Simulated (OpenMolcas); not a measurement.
SnNH2F: single-point calculation (part 2 of 3)

Continued. System: SnNH2F. Method: HF/def2-SVP, UHF (OpenMolcas 26.06). A bond length was changed on purpose from its optimised value.

Geometry of the input (Å):
```
N  0.0522  -0.2035  -0.2047
Sn 0.6940  -0.7527  1.6118
F  1.3220  -2.4749  0.9429
H  -0.7468  1.3693  -0.6291
H  0.1489  -0.8079  -1.0080
```

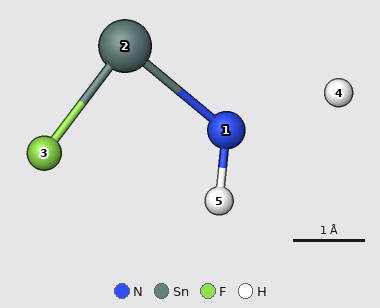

*The structure (ball-and-stick view, seen at a tilt; atoms are numbered from 1 in the order of the input). Sticks mark near contacts.*

## Output, continued
```
   29    0.4436    0.0000         17 SN2    1s     ( 0.781),    18 SN2    1s     (-0.698),    25 SN2    2py    (-0.677),    29 SN2    2pz    (-1.228),
                                  30 SN2    2pz    ( 1.105),

--

      All orbitals with orbital energies smaller than  E(LUMO)+0.5 are printed

++    Molecular orbitals:
      -------------------

      Title: UHF orbitals (beta)

      Molecular orbitals for symmetry species 1: a

      Basis set list:
        1 N1     1s                 14 N1     3d2+               27 SN2    2pz                40 SN2    3d2+               53 F3     3d1+
        2 N1     1s                 15 SN2    1s                 28 SN2    2pz                41 F3     1s                 54 F3     3d2+
        3 N1     1s                 16 SN2    1s                 29 SN2    2pz                42 F3     1s                 55 H4     1s
        4 N1     2px                17 SN2    1s                 30 SN2    2pz                43 F3     1s                 56 H4     1s
        5 N1     2px                18 SN2    1s                 31 SN2    3d2-               44 F3     2px                57 H4     2px
        6 N1     2py                19 SN2    2px                32 SN2    3d2-               45 F3     2px                58 H4     2py
        7 N1     2py                20 SN2    2px                33 SN2    3d1-               46 F3     2py                59 H4     2pz
        8 N1     2pz                21 SN2    2px                34 SN2    3d1-               47 F3     2py                60 H5     1s
        9 N1     2pz                22 SN2    2px                35 SN2    3d0                48 F3     2pz                61 H5     1s
       10 N1     3d2-               23 SN2    2py                36 SN2    3d0                49 F3     2pz                62 H5     2px
       11 N1     3d1-               24 SN2    2py                37 SN2    3d1+               50 F3     3d2-               63 H5     2py
       12 N1     3d0                25 SN2    2py                38 SN2    3d1+               51 F3     3d1-               64 H5     2pz
       13 N1     3d1+               26 SN2    2py                39 SN2    3d2+               52 F3     3d0

  Index Energy  Occupation Coefficients ...

    1  -26.2024    1.0000         41 F3     1s     ( 0.990),

    2  -15.5585    1.0000          1 N1     1s     ( 0.991),

    3   -5.8851    1.0000         16 SN2    1s     ( 0.805),

    4   -4.0770    1.0000         19 SN2    2px    ( 0.448),    20 SN2    2px    ( 0.530),

    5   -4.0723    1.0000         20 SN2    2px    (-0.260),    23 SN2    2py    ( 0.437),    24 SN2    2py    ( 0.517),

    6   -4.0682    1.0000         27 SN2    2pz    ( 0.480),    28 SN2    2pz    ( 0.567),

    7   -1.4703    1.0000         41 F3     1s     ( 0.286),    42 F3     1s     ( 0.558),    43 F3     1s     ( 0.436),

    8   -1.3458    1.0000         31 SN2    3d2-   ( 0.499),    33 SN2    3d1-   ( 0.295),    35 SN2    3d0    (-0.529),    37 SN2    3d1+   (-0.472),
                                  39 SN2    3d2+   ( 0.320),

    9   -1.3422    1.0000         31 SN2    3d2-   (-0.583),    39 SN2    3d2+   ( 0.726),

   10   -1.3378    1.0000         37 SN2    3d1+   ( 0.818),

   11   -1.3324    1.0000         33 SN2    3d1-   ( 0.634),    35 SN2    3d0    ( 0.692),

   12   -1.3252    1.0000         31 SN2    3d2-   (-0.438),    33 SN2    3d1-   ( 0.519),    39 SN2    3d2+   (-0.535),

   13   -0.9958    1.0000          1 N1     1s     (-0.255),     2 N1     1s     (-0.499),     3 N1     1s     (-0.320),    60 H5     1s     (-0.253),

   14   -0.6546    1.0000         17 SN2    1s     ( 0.505),    46 F3     2py    (-0.338),

   15   -0.5802    1.0000          8 N1     2pz    (-0.252),    48 F3     2pz    ( 0.463),    49 F3     2pz    (-0.343),

   16   -0.5726    1.0000         44 F3     2px    (-0.567),    45 F3     2px    ( 0.429),

   17   -0.5677    1.0000         44 F3     2px    ( 0.233),    46 F3     2py    (-0.338),    47 F3     2py    ( 0.255),    48 F3     2pz    ( 0.375),
                                  49 F3     2pz    (-0.285),

   18   -0.4826    1.0000         55 H4     1s     ( 0.511),    56 H4     1s     ( 0.449),

   19   -0.3780    1.0000          4 N1     2px    ( 0.465),     5 N1     2px    (-0.442),

   20   -0.3746    1.0000         17 SN2    1s     ( 0.547),    18 SN2    1s     ( 0.420),    29 SN2    2pz    ( 0.289),

   21    0.0315    0.0000         22 SN2    2px    ( 0.669),

   22    0.0737    0.0000          3 N1     1s     (-0.499),     7 N1     2py    (-0.312),    17 SN2    1s     ( 0.268),    26 SN2    2py    (-0.376),
                                  30 SN2    2pz    (-0.446),    56 H4     1s     ( 0.354),

   23    0.1027    0.0000          3 N1     1s     ( 0.658),    22 SN2    2px    ( 0.462),    26 SN2    2py    (-0.812),    30 SN2    2pz    ( 0.447),

   24    0.1974    0.0000          3 N1     1s     ( 0.565),    18 SN2    1s     (-0.696),    30 SN2    2pz    ( 1.073),

   25    0.2507    0.0000         61 H5     1s     ( 1.818),

   26    0.2841    0.0000         17 SN2    1s     ( 2.066),    18 SN2    1s     (-2.255),

   27    0.3590    0.0000         21 SN2    2px    (-1.287),    22 SN2    2px    ( 1.072),

   28    0.4268    0.0000         21 SN2    2px    (-0.607),    25 SN2    2py    ( 1.169),    26 SN2    2py    (-1.043),

   29    0.4568    0.0000         17 SN2    1s     (-0.777),    18 SN2    1s     ( 0.708),    29 SN2    2pz    ( 1.269),    30 SN2    2pz    (-1.143),

--

++    Molecular charges:
      ------------------

      Mulliken charges per centre and basis function type
      ---------------------------------------------------

                            N1                      SN2                     F3                      H4                      H5
                     alpha        beta       alpha        beta       alpha        beta       alpha        beta       alpha        beta
      1s           1.8559      1.7758      1.8820      1.8922      1.9814      1.9812      0.0541      0.8955      0.3713      0.4125
      2px          0.9040      0.7078      1.0916      1.1386      0.9576      0.9561      0.0006      0.0004      0.0060      0.0055
      2pz          0.6709      0.5630      1.3052      1.2758      0.9624      0.9616      0.0002      0.0002      0.0111      0.0082
      2py          0.8198      0.2924      1.1249      1.1337      0.9114      0.9031      0.0016      0.0004      0.0079      0.0071
      3d2+         0.0004      0.0006      1.0126      1.0145      0.0004      0.0004      0.0000      0.0000      0.0000      0.0000
      3d1+         0.0003      0.0004      1.0155      1.0193      0.0001      0.0001      0.0000      0.0000      0.0000      0.0000
      3d0          0.0006      0.0010      1.0182      1.0133      0.0002      0.0002      0.0000      0.0000      0.0000      0.0000
      3d1-         0.0017      0.0026      1.0177      1.0228      0.0004      0.0003      0.0000      0.0000      0.0000      0.0000
      3d2-         0.0002      0.0003      1.0116      1.0126      0.0003      0.0003      0.0000      0.0000      0.0000      0.0000
      Total        4.2539      3.3440     10.4791     10.5229      4.8141      4.8034      0.0565      0.8964      0.3963      0.4334
      Total              7.5979                 21.0020                  9.6175                  0.9529                  0.8297

      Charge           -0.5979                  0.9980                 -0.6175                  0.0471                  0.1703

      Total electronic charge=   40.000000

      Total            charge=   -0.000000
--

++    Molecular orbitals:
      -------------------

      Title: Natural orbitals

      Molecular orbitals for symmetry species 1: a

      Basis set list:
        1 N1     1s                 14 N1     3d2+               27 SN2    2pz                40 SN2    3d2+               53 F3     3d1+
        2 N1     1s                 15 SN2    1s                 28 SN2    2pz                41 F3     1s                 54 F3     3d2+
        3 N1     1s                 16 SN2    1s                 29 SN2    2pz                42 F3     1s                 55 H4     1s
        4 N1     2px                17 SN2    1s                 30 SN2    2pz                43 F3     1s                 56 H4     1s
        5 N1     2px                18 SN2    1s                 31 SN2    3d2-               44 F3     2px                57 H4     2px
        6 N1     2py                19 SN2    2px                32 SN2    3d2-               45 F3     2px                58 H4     2py
        7 N1     2py                20 SN2    2px                33 SN2    3d1-               46 F3     2py                59 H4     2pz
        8 N1     2pz                21 SN2    2px                34 SN2    3d1-               47 F3     2py                60 H5     1s
        9 N1     2pz                22 SN2    2px                35 SN2    3d0                48 F3     2pz                61 H5     1s
       10 N1     3d2-               23 SN2    2py                36 SN2    3d0                49 F3     2pz                62 H5     2px
       11 N1     3d1-               24 SN2    2py                37 SN2    3d1+               50 F3     3d2-               63 H5     2py
       12 N1     3d0                25 SN2    2py                38 SN2    3d1+               51 F3     3d1-               64 H5     2pz
       13 N1     3d1+               26 SN2    2py                39 SN2    3d2+               52 F3     3d0

  Index Energy  Occupation Coefficients ...

    1  -26.2011    2.0000         41 F3     1s     ( 0.993),

    2  -14.4191    2.0000          1 N1     1s     (-0.957),

    3   -5.8891    2.0000         16 SN2    1s     ( 0.802),

    4   -4.0591    2.0000         19 SN2    2px    ( 0.445),    20 SN2    2px    ( 0.528),

    5   -4.0285    2.0000         23 SN2    2py    ( 0.439),    24 SN2    2py    ( 0.520),

    6   -3.9091    2.0000         27 SN2    2pz    ( 0.467),    28 SN2    2pz    ( 0.552),

    7   -1.3017    2.0000         31 SN2    3d2-   ( 0.475),    37 SN2    3d1+   ( 0.677),

    8   -1.3956    2.0000         31 SN2    3d2-   (-0.562),    39 SN2    3d2+   (-0.522),

    9   -1.9731    2.0000         33 SN2    3d1-   (-0.792),

   10   -0.6956    2.0000         37 SN2    3d1+   (-0.291),    44 F3     2px    ( 0.540),    45 F3     2px    (-0.409),

   11   -1.5252    2.0000         31 SN2    3d2-   (-0.347),    42 F3     1s     (-0.506),    43 F3     1s     (-0.398),

   12   -1.3279    2.0000         31 SN2    3d2-   ( 0.438),    33 SN2    3d1-   (-0.347),    37 SN2    3d1+   (-0.411),    39 SN2    3d2+   (-0.658),

   13   -1.2136    2.0000         31 SN2    3d2-   ( 0.294),    35 SN2    3d0    (-0.317),    37 SN2    3d1+   (-0.266),    39 SN2    3d2+   ( 0.184),
                                  42 F3     1s     (-0.217),    46 F3     2py    (-0.274),    47 F3     2py    ( 0.199),    48 F3     2pz    (-0.363),
                                  49 F3     2pz    ( 0.269),

   14   -1.2026    2.0000         35 SN2    3d0    ( 0.811),

   15   -0.5581    2.0000         17 SN2    1s     ( 0.228),    18 SN2    1s     ( 0.232),    44 F3     2px    (-0.246),    46 F3     2py    ( 0.438),
                                  47 F3     2py    (-0.338),    48 F3     2pz    (-0.226),

   16   -0.5894    1.9997         17 SN2    1s     ( 0.698),

   17   -0.6121    1.9994          8 N1     2pz    ( 0.426),     9 N1     2pz    (-0.245),    60 H5     1s     ( 0.394),

   18   -0.9427    1.9987          2 N1     1s     ( 0.544),     3 N1     1s     ( 0.405),

   19   -0.4043    1.9943          4 N1     2px    (-0.491),     5 N1     2px    ( 0.443),

   20   -0.3715    1.5909          6 N1     2py    (-0.320),     7 N1     2py    ( 0.247),    55 H4     1s     ( 0.352),    56 H4     1s     ( 0.300),

   21    0.0171    0.4091          6 N1     2py    ( 0.393),     7 N1     2py    (-0.310),    55 H4     1s     ( 0.506),    56 H4     1s     ( 0.458),

   22    0.1748    0.0057          4 N1     2px    ( 0.455),    21 SN2    2px    ( 0.420),    22 SN2    2px    ( 0.479),

   23    1.0053    0.0013          2 N1     1s     (-0.755),     3 N1     1s     ( 0.423),    60 H5     1s     ( 0.387),

   24    0.5867    0.0006          3 N1     1s     (-0.420),     8 N1     2pz    (-0.607),     9 N1     2pz    ( 0.379),    60 H5     1s     ( 0.592),
                                  61 H5     1s     ( 0.723),

   25    0.3580    0.0003          3 N1     1s     ( 0.343),     6 N1     2py    ( 0.268),     8 N1     2pz    (-0.292),    17 SN2    1s     (-0.374),
                                  26 SN2    2py    ( 0.282),    29 SN2    2pz    ( 0.482),    30 SN2    2pz    ( 0.422),

   26    0.7640    0.0000         17 SN2    1s     (-0.333),    26 SN2    2py    (-0.334),    30 SN2    2pz    ( 0.282),    34 SN2    3d1-   (-0.543),
                                  36 SN2    3d0    (-0.361),    40 SN2    3d2+   ( 0.370),    42 F3     1s     ( 0.277),    46 F3     2py    (-0.401),
                                  48 F3     2pz    ( 0.272),

   27    1.0351    0.0000          2 N1     1s     ( 0.479),     3 N1     1s     (-0.833),     6 N1     2py    (-0.491),     7 N1     2py    (-0.443),
                                  17 SN2    1s     ( 0.589),    18 SN2    1s     (-0.439),    29 SN2    2pz    (-0.740),    30 SN2    2pz    ( 0.626),

   28    0.9220    0.0000          2 N1     1s     (-0.362),     9 N1     2pz    (-0.290),    18 SN2    1s     ( 0.481),    22 SN2    2px    ( 0.287),
                                  26 SN2    2py    (-0.507),    29 SN2    2pz    (-0.445),    32 SN2    3d2-   (-0.379),    36 SN2    3d0    ( 0.555),
                                  38 SN2    3d1+   ( 0.394),    42 F3     1s     (-0.378),

   29    0.6109    0.0000          4 N1     2px    ( 0.393),     5 N1     2px    ( 0.333),    21 SN2    2px    (-0.477),    32 SN2    3d2-   ( 0.481),
                                  40 SN2    3d2+   (-0.615),

   30    1.8615    0.0000          2 N1     1s     (-0.984),     3 N1     1s     ( 1.884),

   31    1.6811    0.0000          3 N1     1s     (-1.987),

   32    0.8470    0.0000         21 SN2    2px    ( 1.055),    22 SN2    2px    (-0.904),

   33    1.0303    0.0000          3 N1     1s     (-0.745),     9 N1     2pz    (-0.887),    18 SN2    1s     ( 1.348),    29 SN2    2pz    (-0.749),
                                  36 SN2    3d0    ( 0.771),

   34    1.3403    0.0000          8 N1     2pz    ( 0.667),     9 N1     2pz    ( 1.292),    17 SN2    1s     (-1.196),    18 SN2    1s     ( 0.775),

   35    1.7071    0.0000          4 N1     2px    ( 0.502),     5 N1     2px    ( 0.685),    10 N1     3d2-   ( 0.385),    14 N1     3d2+   (-0.490),
                                  40 SN2    3d2+   ( 0.393),

   36    1.8319    0.0000          3 N1     1s     (-1.521),     7 N1     2py    ( 0.798),    36 SN2    3d0    ( 0.957),

   37    4.8301    0.0000         19 SN2    2px    ( 0.614),    20 SN2    2px    (-0.688),    38 SN2    3d1+   ( 0.524),

   38    1.9085    0.0000         25 SN2    2py    ( 1.269),    26 SN2    2py    (-0.767),    30 SN2    2pz    (-0.666),

   39    1.9993    0.0000         17 SN2    1s     (-1.352),    18 SN2    1s     ( 1.577),    43 F3     1s     (-0.807),

   40    3.2332    0.0000          3 N1     1s     ( 0.456),     9 N1     2pz    ( 0.635),    17 SN2    1s     ( 0.579),    18 SN2    1s     (-0.868),
                                  30 SN2    2pz    ( 0.791),    42 F3     1s     ( 0.450),    43 F3     1s     (-0.535),    48 F3     2pz    (-0.671),
                                  49 F3     2pz    (-0.864),    61 H5     1s     ( 0.726),

   41    0.8051    0.0000          3 N1     1s     ( 1.171),     9 N1     2pz    ( 0.815),    55 H4     1s     ( 0.961),    56 H4     1s     (-1.050),

   42    7.2289    0.0000          5 N1     2px    (-0.466),    19 SN2    2px    (-0.705),    20 SN2    2px    ( 0.876),    21 SN2    2px    (-0.589),
                                  22 SN2    2px    ( 0.585),

   43    1.2446    0.0000         61 H5     1s     (-1.838),

   44    2.1333    0.0000          9 N1     2pz    (-0.905),    18 SN2    1s     ( 0.824),    30 SN2    2pz    (-0.874),    42 F3     1s     ( 0.681),
                                  43 F3     1s     (-1.127),    47 F3     2py    (-0.688),    55 H4     1s     ( 0.579),    56 H4     1s     (-0.731),

   45    6.5516    0.0000          3 N1     1s     (-0.817),     9 N1     2pz    (-0.702),    26 SN2    2py    ( 0.674),    34 SN2    3d1-   (-0.630),
                                  42 F3     1s     (-0.694),    43 F3     1s     ( 1.179),

   46    4.7054    0.0000          2 N1     1s     ( 0.931),     3 N1     1s     (-1.572),     7 N1     2py    ( 0.815),    18 SN2    1s     ( 0.937),

   47    2.5120    0.0000         21 SN2    2px    (-0.359),    22 SN2    2px    ( 0.453),    38 SN2    3d1+   (-0.385),    44 F3     2px    (-0.312),
                                  45 F3     2px    (-0.487),    50 F3     3d2-   (-0.423),    54 F3     3d2+   ( 0.562),

   48    1.7739    0.0000          2 N1     1s     (-0.718),     3 N1     1s     ( 0.699),     7 N1     2py    ( 0.542),    29 SN2    2pz    (-0.922),
                                  30 SN2    2pz    ( 0.513),    43 F3     1s     (-0.791),

   49    5.0196    0.0000          5 N1     2px    ( 0.522),    19 SN2    2px    (-0.579),    20 SN2    2px    ( 0.712),    21 SN2    2px    (-0.382),
                                  38 SN2    3d1+   ( 0.661),

   50    2.7724    0.0000          9 N1     2pz    (-0.613),    13 N1     3d1+   (-0.565),    60 H5     1s     (-1.071),    64 H5     2pz    (-0.610),

   51    2.7065    0.0000          7 N1     2py    ( 0.416),    12 N1     3d0    ( 0.467),    42 F3     1s     ( 0.367),    43 F3     1s     (-0.444),
                                  45 F3     2px    ( 0.340),    53 F3     3d1+   (-0.410),    63 H5     2py    (-0.605),

   52   14.0464    0.0000          3 N1     1s     (-1.154),    23 SN2    2py    (-0.690),    24 SN2    2py    ( 0.911),    25 SN2    2py    (-0.702),
                                  27 SN2    2pz    (-0.889),    28 SN2    2pz    ( 1.159),    29 SN2    2pz    (-0.955),    43 F3     1s     (-0.621),

   53    3.0819    0.0000          2 N1     1s     (-0.365),    43 F3     1s     ( 0.315),    51 F3     3d1-   (-0.619),    54 F3     3d2+   ( 0.495),

   54    1.8993    0.0000         62 H5     2px    ( 0.739),

   55    3.0670    0.0000          7 N1     2py    ( 0.556),     9 N1     2pz    ( 0.801),    11 N1     3d1-   (-0.791),    60 H5     1s     ( 1.094),
                                  64 H5     2pz    ( 0.763),

   56   47.5441    0.0000         15 SN2    1s     ( 2.170),    16 SN2    1s     (-2.338),

   57    2.0152    0.0000          7 N1     2py    ( 0.477),    57 H4     2px    (-0.393),    58 H4     2py    ( 0.628),    59 H4     2pz    (-0.519),
                                  61 H5     1s     ( 0.324),    63 H5     2py    ( 0.358),

   58    7.8089    0.0000          7 N1     2py    ( 0.410),     9 N1     2pz    ( 0.686),    18 SN2    1s     (-0.519),    20 SN2    2px    (-0.453),
                                  21 SN2    2px    ( 0.366),    23 SN2    2py    (-0.558),    24 SN2    2py    ( 0.721),    25 SN2    2py    (-0.572),
                                  27 SN2    2pz    ( 0.471),    28 SN2    2pz    (-0.600),    29 SN2    2pz    ( 0.420),    42 F3     1s     (-0.460),
                                  43 F3     1s     ( 0.417),    61 H5     1s     ( 0.443),

   59    2.0908    0.0000          3 N1     1s     (-0.917),     9 N1     2pz    ( 0.921),    58 H4     2py    (-0.673),    61 H5     1s     ( 0.675),
                                  63 H5     2py    ( 0.661),

   60    2.6805    0.0000          3 N1     1s     (-0.256),     5 N1     2px    (-0.262),    13 N1     3d1+   (-0.266),    44 F3     2px    (-0.342),
                                  45 F3     2px    (-0.402),    51 F3     3d1-   (-0.278),    52 F3     3d0    (-0.461),    53 F3     3d1+   (-0.435),
                                  59 H4     2pz    (-0.344),    62 H5     2px    ( 0.232),

--

++    Molecular properties:
      ---------------------

      Charge (e):
                      =   -0.0000
      Dipole Moment (debye):
      Origin of the operator (angstrom)=    0.7001   -0.9009    1.3340
                   X= -7.5316E-01               Y=  2.1108E+00               Z=  8.9704E-01           Total=  2.4140E+00
      Quadrupole Moment (debye*angstrom):
      Origin of the operator (angstrom)=    0.7001   -0.9009    1.3340
                  XX= -3.5041E+01              XY=  2.6596E+00              XZ=  1.6767E-01              YY= -4.0255E+01
                  YZ= -9.2735E-01              ZZ= -3.5028E+01
      In traceless form (debye*angstrom)
                  XX=  2.6008E+00              XY=  3.9894E+00              XZ=  2.5150E-01              YY= -5.2202E+00
                  YZ= -1.3910E+00              ZZ=  2.6194E+00
--

--- Stop Module: scf /rc=_RC_ALL_IS_WELL_ ---
--- Module scf spent 3 seconds ---

.##################.
.# Happy landing! #.
.##################.

    Timing: Wall=4.63 User=3.68 System=0.94
```

Run time: the OpenMolcas run behind this (5 atoms in its input) took 5.1 s of wall time on one thread of Arm Neoverse V1. Command: `pymolcas step1.input > step1.log`. The host was shared, so the time is rough.
